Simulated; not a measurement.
# Electron bands of blue phosphorene bilayer in an electric field

Blue phosphorene bilayer, with a = 3.250 Å in the plane. Computed with PBE (a plane-wave cutoff of 420 eV and 18 × 18 × 1 k-points). The field stands at right angles to the layer. Each panel has its zero at its own valence-band top.

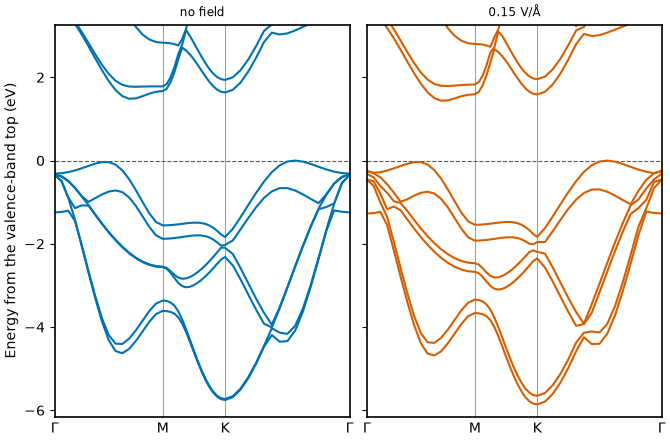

| field | gap on the path (eV) | smallest vertical gap (eV) | valence top | conduction bottom |
| --- | --- | --- | --- | --- |
| no field | 1.49 | 1.78 | between Γ and K (about 44 % of the way from Γ) | between M and Γ (about 31 % of the way from M) |
| 0.15 V/Å | 1.44 | 1.73 | between Γ and K (about 44 % of the way from Γ) | between M and Γ (about 31 % of the way from M) |

The gap on this path is largest with no field, 1.49 eV, and smallest with 0.15 V/Å, 1.44 eV. PBE as a rule gives too small a gap, so the measured one is probably larger.

Wall times of the underlying runs (PBE-D3(BJ), P, 4 atoms, k-mesh 18×18×1, cutoff 420 eV), all on 2 threads of Arm Neoverse V2, shared host:

| run | wall time |
| --- | --- |
| SCF, bands and DOS | 26 s |
| SCF and bands | 12 s |
